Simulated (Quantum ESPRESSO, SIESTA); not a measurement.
## zincblende GaAs: electronic free energy of the static lattice less the lowest against volume, fitted and tested on a withheld row

System: zincblende GaAs, 1 Ga and 1 As in the cell, space group F-43m.

Method: Kohn-Sham DFT, PBEsol, GBRV 1.5 ultrasoft pseudopotentials, plane waves (Quantum ESPRESSO 7.5). Settings shared by all rows: setting pp gbrv-pbesol-1.5, setting xc PBEsol, setting ecut 45, setting ecutrho 270, setting stress on, setting alpha 0.7, setting mix plain, setting width 0.01, setting sym 1, setting ε 1.00e-8, setting k (7, 7, 7), 7×7×7 k-mesh.

Each row is one run; the cell is scaled evenly and the fractional positions agree within 0.0002.

Computed values, one withheld (times on 2 MPI ranks of Arm Neoverse N1, shared host):

| volume (Å³/atom) | electronic free energy of the static lattice less the lowest (meV/atom) | time |
| --- | --- | --- |
| 21.863 | 8.02 | 10 s |
| 22.338 | 1.57 | 15 s |
| 22.813 | 0.00 | 15 s |
| 23.288 | 2.64 | 15 s |
| 23.764 | 9.05 | 16 s |
| 24.239 | 18.59 | 16 s |
| 24.714 | ? | 17 s |
| 25.19 | 45.86 | 17 s |
| 25.665 | 63.18 | 17 s |

**Question.** What electronic free energy of the static lattice less the lowest should the row at volume = 24.714 Å³/atom hold? Fit a suitable law to the other rows.

**Law.** Energy against volume follows the Birch–Murnaghan form, which is a polynomial in the Eulerian strain: third order, a cubic in t = (V/23.764)^(−2/3) − 1. In symbols, E = c0 + c1 t + c2 t² + c3 t³, with electronic free energy of the static lattice less the lowest in meV/atom.

**Fit.** Least squares on 8 rows gives c0 = 8.9836, c1 = -602.265, c2 = 9895.83 and c3 = 5898.32.

| volume (Å³/atom) | t | computed | fit | computed − fit |
| --- | --- | --- | --- | --- |
| 21.863 | 0.057158 | 8.02 | 7.991 | 0.029 |
| 22.338 | 0.042118 | 1.57 | 1.613 | -0.043 |
| 22.813 | 0.027602 | 0.00 | 0.023 | -0.023 |
| 23.288 | 0.01358 | 2.64 | 2.644 | -0.004 |
| 23.764 | 0 | 9.05 | 8.984 | 0.066 |
| 24.239 | -0.013107 | 18.59 | 18.565 | 0.025 |
| 25.19 | -0.038105 | 45.86 | 45.975 | -0.115 |
| 25.665 | -0.05001 | 63.18 | 63.115 | 0.065 |

The slope vanishes at t = 0.02964, so the minimum lies at V = 23.764 × (1 + t)^(−3/2) = 22.75 Å³/atom. There B = V d²E/dV² = (4/9)(1 + t)² (d²E/dt²) / V = 69.2 GPa.

**Prediction.** At volume = 24.714 Å³/atom, t = -0.025794, so the law predicts 31.001 meV/atom. The computed value is 30.91 meV/atom, 0.091 below the prediction. The row lies between fitted rows, so this is an interpolation. The miss is 1.6 times the rms residual of the fit, 0.057.

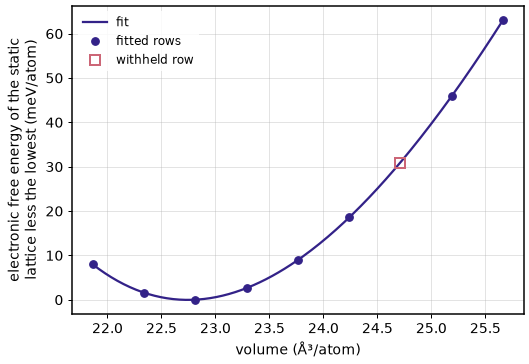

The rows, the fitted law and the withheld row.

[Hosts, paths, dates, database ids (printed as entryN), source tags and the programs' standing remarks are cut or masked in the printed files.]
